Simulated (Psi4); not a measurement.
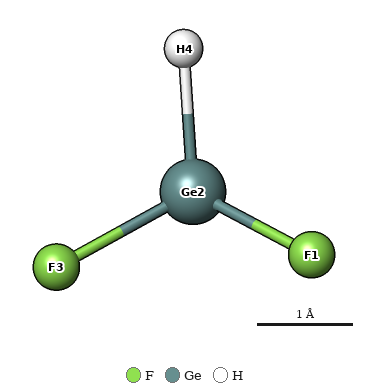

The starting structure (ball-and-stick view, seen at a tilt; atoms are numbered from 1 in the order of the input). Sticks mark near contacts.

**Run report: GeHF₂, geometry relaxation (part 1 of 3)**

GeHF₂, multiplicity 2, computed with CAM-B3LYP/def2-SVP, UKS (Psi4 1.11).

### Input file (job.dat)
```
memory 1.6 GB

molecule {
  0 2
  F
  Ge 1 1.707175
  F 2 1.70729 1 106.38547
  H 2 1.516245 1 112.4061 3 123.43123
  units angstrom
  symmetry c1
}

set {
  reference    uks
  geom_maxiter 50
}

e_tot, wfn = optimize("cam-b3lyp/def2-SVP", return_wfn=True)
```

Run on 1 thread of Intel Xeon @ 2.50GHz (Skylake/Cascade Lake), 160 GiB of memory available, shared host.

Launch command:
```bash
psi4 -i job.dat -o job.out -n 1
```

### Log
```
Psi4 1.11 release

gradient() will perform analytic gradient computation.

   => Loading Basis Set <=

    Name: DEF2-SVP
    Role: ORBITAL
    Keyword: BASIS

         ---------------------------------------------------------
                                   SCF
                              UKS Reference
                        1 Threads,   1525 MiB Core
         ---------------------------------------------------------

  ==> Geometry <==

    Molecular point group: c1
    Full point group: C1

    Geometry (in Angstrom), charge = 0, multiplicity = 2:

       Center              X                  Y                   Z               Mass
    ------------   -----------------  -----------------  -----------------  -----------------
         F           -0.010440515703     0.268672770309    -1.506148714252    18.998403162730
         GE          -0.010440515703     0.268672770309     0.201026285748    73.921177761000
         F           -0.010440515703    -1.369276575879     0.682649669133    18.998403162730
         H            1.159409057058     1.040961648622     0.778971582096     1.007825032230

  Running in c1 symmetry.

  Rotational constants: A =      0.57451  B =      0.23325  C =      0.17018 [cm^-1]
  Rotational constants: A =  17223.50997  B =   6992.61302  C =   5101.85972 [MHz]
  Nuclear repulsion =  208.938318803512232

  Charge       = 0
  Multiplicity = 2
  Electrons    = 51
  Nalpha       = 26
  Nbeta        = 25

  ==> Algorithm <==

  SCF Algorithm Type is DF.
  DIIS enabled.
  MOM disabled.
  Fractional occupation disabled.
  Guess Type is SAD.
  Energy threshold   = 1.00e-08
  Density threshold  = 1.00e-08
  Integral threshold = 1.00e-12

  ==> Primary Basis <==

  Basis Set: DEF2-SVP
    Blend: DEF2-SVP
    Number of shells: 27
    Number of basis functions: 65
    Number of Cartesian functions: 70
    Spherical Harmonics?: true
    Max angular momentum: 2

  ==> DFT Potential <==

   => LibXC <=

    Version 7.1.2

   => Composite Functional: CAM-B3LYP <=

    CAM-B3LYP Hyb-GGA Exchange-Correlation Functional

    Deriv               =              1
    GGA                 =           TRUE
    Meta                =          FALSE

    Exchange Hybrid     =           TRUE
    MP2 Hybrid          =          FALSE

   => Exchange Functionals <=

    0.3500         Becke 88 [omega = 0.3300]
    0.4600   Short-range recipe for B88 functional - erf [omega = 0.3300]

   => Exact (HF) Exchange <=

    0.4600            HF,LR [omega = 0.3300]
    0.1900               HF

   => Correlation Functionals <=

    0.1900   Vosko, Wilk & Nusair (VWN5)
    0.8100   Lee, Yang & Parr

   => LibXC Density Thresholds  <==

    XC_HYB_GGA_XC_CAM_B3LYP:  1.00E-14

   => Molecular Quadrature <=

    Radial Scheme          =       TREUTLER
    Pruning Scheme         =           NONE
    Nuclear Scheme         =       TREUTLER

    Blocking Scheme        =         OCTREE
    BS radius alpha        =              1
    Pruning alpha          =              1
    Radial Points          =             75
    Spherical Points       =            302
    Total Points           =          87190
    Total Blocks           =            704
    Max Points             =            256
    Max Functions          =             64
    Weights Tolerance      =       1.00E-15

   => Loading Basis Set <=

    Name: (DEF2-SVP AUX)
    Role: JKFIT
    Keyword: DF_BASIS_SCF

  ==> Integral Setup <==

  DFHelper Memory: AOs need 0.043 GiB; user supplied 0.993 GiB.
  SCF_SUBTYPE=INCORE selected. In-core MEM_DF algorithm will be used.
  Using in-core AOs.

  ==> MemDFJK: Density-Fitted J/K Matrices <==

    J tasked:                   Yes
    K tasked:                   Yes
    wK tasked:                  Yes
    Omega:                3.300E-01
    Memory [MiB]:              1016
    Algorithm:                 Core
    Schwarz Cutoff:           1E-12
    Mask sparsity (%):       1.1834
    Fitting Condition:        1E-10

   => Auxiliary Basis Set <=

  Basis Set: (DEF2-SVP AUX)
    Blend: DEF2-UNIVERSAL-JKFIT
    Number of shells: 116
    Number of basis functions: 438
    Number of Cartesian functions: 577
    Spherical Harmonics?: true
    Max angular momentum: 5

  Cached 100.0% of DFT collocation blocks in 0.125 [GiB].

  Minimum eigenvalue in the overlap matrix is 3.4624146148E-02.
  Reciprocal condition number of the overlap matrix is 1.0295090888E-02.
    Using symmetric orthogonalization.

  ==> Pre-Iterations <==

  SCF Guess: Superposition of Atomic Densities via on-the-fly atomic UHF (no occupation information).

   -------------------------
    Irrep   Nso     Nmo
   -------------------------
     A         65      65
   -------------------------
    Total      65      65
   -------------------------

  ==> Iterations <==

                           Total Energy        Delta E     RMS |[F,P]|

   @DF-UKS iter SAD: -2273.28876624324357   -2.27329e+03   0.00000e+00
   @DF-UKS iter   1: -2275.84446282626641   -2.55570e+00   3.51708e-02 DIIS/ADIIS
   @DF-UKS iter   2: -2275.40414117221098    4.40322e-01   4.92562e-02 DIIS/ADIIS
   @DF-UKS iter   3: -2276.95881453650100   -1.55467e+00   1.70406e-03 DIIS/ADIIS
   @DF-UKS iter   4: -2276.95962128689916   -8.06750e-04   1.49415e-03 DIIS/ADIIS
   @DF-UKS iter   5: -2276.96259542805183   -2.97414e-03   8.81887e-05 DIIS
   @DF-UKS iter   6: -2276.96263535254866   -3.99245e-05   2.18742e-05 DIIS
   @DF-UKS iter   7: -2276.96263886971428   -3.51717e-06   6.69743e-06 DIIS
   @DF-UKS iter   8: -2276.96263921598029   -3.46266e-07   1.70853e-06 DIIS
   @DF-UKS iter   9: -2276.96263924353752   -2.75572e-08   6.04090e-07 DIIS
   @DF-UKS iter  10: -2276.96263924667119   -3.13366e-09   4.25030e-07 DIIS
   @DF-UKS iter  11: -2276.96263924723144   -5.60249e-10   1.59122e-07 DIIS
   @DF-UKS iter  12: -2276.96263924737377   -1.42336e-10   2.54613e-08 DIIS
   @DF-UKS iter  13: -2276.96263924737923   -5.45697e-12   4.96374e-09 DIIS
  Energy and wave function converged.

  ==> Post-Iterations <==

   Electrons on quadrature grid:
      Nalpha   =   25.9999971290 ; deviation = -2.871e-06
      Nbeta    =   25.0000014453 ; deviation = 1.445e-06
      Ntotal   =   50.9999985743 ; deviation = -1.426e-06

   @Spin Contamination Metric:   2.696068330E-03
   @S^2 Expected:                7.500000000E-01
   @S^2 Observed:                7.526960683E-01
   @S   Expected:                5.000000000E-01
   @S   Observed:                5.000000000E-01

    Orbital Energies [Eh]
    ---------------------

    Alpha Occupied:

       1A   -398.829364     2A    -49.887753     3A    -44.424793
       4A    -44.423478     5A    -44.422932     6A    -24.751586
       7A    -24.751532     8A     -6.354078     9A     -4.530924
      10A     -4.529694    11A     -4.526639    12A     -1.371551
      13A     -1.362476    14A     -1.351930    15A     -1.351075
      16A     -1.349879    17A     -1.230528    18A     -1.203916
      19A     -0.658524    20A     -0.542040    21A     -0.536461
      22A     -0.515174    23A     -0.488329    24A     -0.475853
      25A     -0.468742    26A     -0.298753

    Alpha Virtual:

      27A      0.054590    28A      0.059204    29A      0.121369
      30A      0.187450    31A      0.327480    32A      0.386768
      33A      0.399728    34A      0.460240    35A      0.467916
      36A      0.491641    37A      0.528395    38A      0.719360
      39A      0.855160    40A      1.247160    41A      1.269277
      42A      1.282679    43A      1.325189    44A      1.340635
      45A      1.376650    46A      1.603867    47A      1.613553
      48A      1.735595    49A      1.814849    50A      1.896146
      51A      2.308906    52A      2.331160    53A      2.408338
      54A      2.430537    55A      2.621868    56A      3.123961
      57A      3.141178    58A      3.145686    59A      3.158786
      60A      3.169597    61A      3.211079    62A      3.215851
      63A      3.298779    64A      3.508859    65A      3.654826

    Beta Occupied:

       1A   -398.827991     2A    -49.886860     3A    -44.423010
       4A    -44.422889     5A    -44.422186     6A    -24.748625
       7A    -24.748574     8A     -6.351584     9A     -4.528590
      10A     -4.526519    11A     -4.525037    12A     -1.369321
      13A     -1.359213    14A     -1.348122    15A     -1.347681
      16A     -1.347533    17A     -1.223850    18A     -1.197732
      19A     -0.639814    20A     -0.532377    21A     -0.524895
      22A     -0.501576    23A     -0.476844    24A     -0.473405
      25A     -0.454027

    Beta Virtual:

      26A     -0.082595    27A      0.065949    28A      0.066952
      29A      0.142936    30A      0.195037    31A      0.343931
      32A      0.393271    33A      0.405755    34A      0.484795
      35A      0.484821    36A      0.510713    37A      0.554139
      38A      0.727429    39A      0.877084    40A      1.250043
      41A      1.278081    42A      1.285682    43A      1.327397
      44A      1.348325    45A      1.381653    46A      1.623421
      47A      1.637155    48A      1.743866    49A      1.819221
      50A      1.914957    51A      2.315496    52A      2.343990
      53A      2.417389    54A      2.438411    55A      2.634235
      56A      3.127555    57A      3.145050    58A      3.151321
      59A      3.162812    60A      3.173116    61A      3.217037
      62A      3.222745    63A      3.303204    64A      3.514539
      65A      3.660148

    Final Occupation by Irrep:
              A
    DOCC [    25 ]
    SOCC [     1 ]
    NA   [    26 ]
    NB   [    25 ]

  @DF-UKS Final Energy: -2276.96263924737923

   => Energetics <=

    Nuclear Repulsion Energy =            208.9383188035122316
    One-Electron Energy =               -3589.3531996452056774
    Two-Electron Energy =                1181.1568836200999613
    DFT Exchange-Correlation Energy =     -77.7046420257854322
    Empirical Dispersion Energy =           0.0000000000000000
    VV10 Nonlocal Energy =                  0.0000000000000000
    Total Energy =                      -2276.9626392473787746

  UHF NO Occupations:
  HONO-2 :   24  A 1.9997901
  HONO-1 :   25  A 1.9990275
  HONO-0 :   26  A 1.0000000
  LUNO+0 :   27  A 0.0009725
  LUNO+1 :   28  A 0.0002099
  LUNO+2 :   29  A 0.0001214
  LUNO+3 :   30  A 0.0000192

Computation Completed

Properties will be evaluated at   0.000000,   0.000000,   0.000000 [a0]

Properties computed using the SCF density matrix

 Multipole Moments:

 ------------------------------------------------------------------------------------
     Multipole            Electronic (a.u.)      Nuclear  (a.u.)        Total (a.u.)
 ------------------------------------------------------------------------------------

 L = 1.  Multiply by 2.5417464519 to convert [e a0] to [Debye]
 Dipole X            :         -1.0517419            1.2044798            0.1527379
 Dipole Y            :          1.1722697           -0.5044510            0.6678188
 Dipole Z            :          0.8768367           -0.3773380            0.4994986
 Magnitude           :                                                    0.8478264

 ------------------------------------------------------------------------------------

	total time  =          7 seconds =       0.12 minutes

         ------------------------------------------------------------
                                   SCF GRAD
         ------------------------------------------------------------

  ==> Geometry <==

    Molecular point group: c1
    Full point group: C1

    Geometry (in Angstrom), charge = 0, multiplicity = 2:

       Center              X                  Y                   Z               Mass
    ------------   -----------------  -----------------  -----------------  -----------------
         F           -0.010440515703     0.268672770309    -1.506148714252    18.998403162730
         GE          -0.010440515703     0.268672770309     0.201026285748    73.921177761000
         F           -0.010440515703    -1.369276575879     0.682649669133    18.998403162730
         H            1.159409057058     1.040961648622     0.778971582096     1.007825032230

  Nuclear repulsion =  208.938318803512232

  ==> Basis Set <==

  Basis Set: DEF2-SVP
    Blend: DEF2-SVP
    Number of shells: 27
    Number of basis functions: 65
    Number of Cartesian functions: 70
    Spherical Harmonics?: true
    Max angular momentum: 2

  ==> DFJKGrad: Density-Fitted SCF Gradients <==

    Gradient:                    1
    J tasked:                  Yes
    K tasked:                  Yes
    wK tasked:                 Yes
    Omega:               3.300E-01
    Integrals threads:           1
    Memory [MiB]:             1144
    Schwarz Cutoff:          1E-12
    Fitting Condition:       1E-10

   => Auxiliary Basis Set <=

  Basis Set: (DEF2-SVP AUX)
    Blend: DEF2-UNIVERSAL-JKFIT
    Number of shells: 116
    Number of basis functions: 438
    Number of Cartesian functions: 577
    Spherical Harmonics?: true
    Max angular momentum: 5

   => Molecular Quadrature <=

    Radial Scheme          =       TREUTLER
    Pruning Scheme         =           NONE
    Nuclear Scheme         =       TREUTLER

    Blocking Scheme        =         OCTREE
    BS radius alpha        =              1
    Pruning alpha          =              1
    Radial Points          =             75
    Spherical Points       =            302
    Total Points           =          87190
    Total Blocks           =            704
    Max Points             =            256
    Max Functions          =             64
    Weights Tolerance      =       1.00E-15

  -Total Gradient:
     Atom            X                  Y                   Z
    ------   -----------------  -----------------  -----------------
       1       -0.006166945280     0.001962229218     0.015087916089
       2        0.028389201554    -0.015009721300    -0.011305278087
       3       -0.006165949014     0.014958222551    -0.002352376749
       4       -0.016156374071    -0.002108506260    -0.001577233963

	total time  =          2 seconds =       0.03 minutes

    			-----------------------------------------

    			 OPTKING 3.0: for geometry optimizations

    			        with contributions from

    			-----------------------------------------

	                            ===> Fragment 1 <==

	 Z (Atomic Numbers)          Masses                          Geom
	       9.000000            18.998403         -0.01972972  0.50771795 -2.84620857
	      32.000000            73.921178         -0.01972972  0.50771795  0.37988462
	       9.000000            18.998403         -0.01972972 -2.58755772  1.29002091
	       1.000000             1.007825          2.19096559  1.96713242  1.47204295
```
